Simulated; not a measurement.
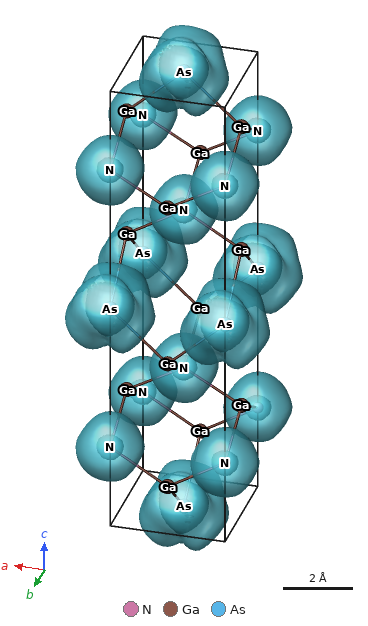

Ga₃AsN₂. Isosurface of the electron localisation function at 0.6 (cyan), seen at an oblique angle. Only the valence region is drawn (cores and ρ < 0.01 e/Å³ removed). Sticks mark near contacts.

Space group I-4m2; started from the ordered alloy on zincblende lattice prototype, which need not be the ambient phase; computed pressure about 5 GPa in this cell.

All numbers below come from an electronic-structure code, DFT, PBE, plane waves, PAW.

Question: Where are the electrons localised?

Answer: At this value the surface marks out two regions on As in which the atom's valence shell and bonds are merged and four regions wrapped around N (the valence shell of each), counted in one cell of 12 atoms. Any copies at cell faces, edges or corners count once.

Values along some short contacts:
Ga–N (2.00 Å): the ELF peaks at about 0.85 in the valence shell of N, 0.7 Å from its nucleus, and is about 0.45 at the midpoint. Ga–As (2.34 Å): the ELF peaks at about 0.75 between the atoms (localised, covalent bonding).

Time and hardware: the PBE band structure behind this (6 atoms in its input) took 22 s on 4 threads of AMD EPYC 7R43 (Zen 3), with a peak memory of 0.64 GiB. The host was shared with other jobs. The program was a development build.
